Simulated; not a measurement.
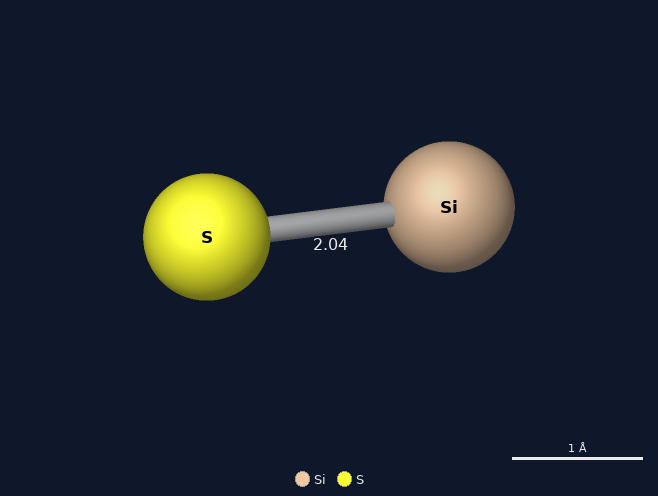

The species is neutral and a spin singlet. Geometry: a fixed input geometry, not necessarily a minimum. Basis: 6-31G. Computed at fixed atoms with the program. R, U and RO name restricted, unrestricted and restricted open-shell orbitals; core potentials come with def2 and Stuttgart sets past Kr, some runs use density fitting (about 1 meV), and each entry rests on the lowest determinant that the runs found.

```xyz
2
charge 0, multiplicity 1
Si    0.0000    0.0000   -1.0224
S     0.0000    0.0000    1.0224
```

Give total energies (hartree) and correlation energies for R-BCCD(T) (10 frozen); R-CCSD(T) (10 frozen); U-BCCD(T) (10 frozen); U-CCSD(T) (10 frozen).

| method | energy (Eh) | correlation (mEh) |
| --- | --- | --- |
| U-CCSD(T) (10 frozen) | -686.5075 | -126.2 |
| R-CCSD(T) (10 frozen) | -686.5075 | -126.2 |
| R-BCCD(T) (10 frozen) | -686.5078 | – |
| U-BCCD(T) (10 frozen) | -686.5078 | – |
